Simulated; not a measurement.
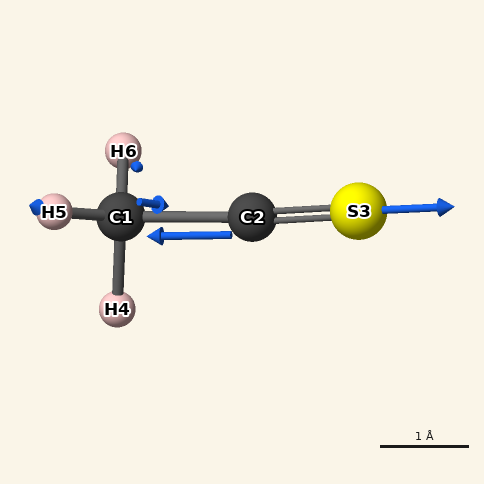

Arrows show the forces on the atoms, 0.04 Å of arrow for 1 eV/Å; forces under a tenth of the largest aren't drawn. The species has charge +1 and is a spin singlet. Level of theory: r2SCANh-D4/def2-TZVPP.

Question: On which atom is the force largest, and how large is it?

Answer: On C2: 25.20 eV/Å.

Question: Along which bond is the force strongest?

Answer: C2–S3, now 1.301 Å: the forces push its atoms apart, so a first step downhill lengthens it.

List the force components in the frame of the picture (x right, y up, z towards the viewer), in eV/Å.

| atom | Fx | Fy | Fz |
| --- | --- | --- | --- |
| C1 | 8.51 | −1.30 | −8.34 |
| C2 | −24.26 | −0.39 | −6.80 |
| S3 | 20.56 | 0.95 | 7.28 |
| H4 | −0.23 | 1.54 | 0.50 |
| H5 | −4.07 | 1.07 | 4.44 |
| H6 | −0.53 | −1.87 | 2.92 |

Timing: the r2SCANh-D4/def2-TZVPP run behind this (6 atoms in its input) took 2 s of wall time on 4 threads (processor not recorded). The program was a development build.
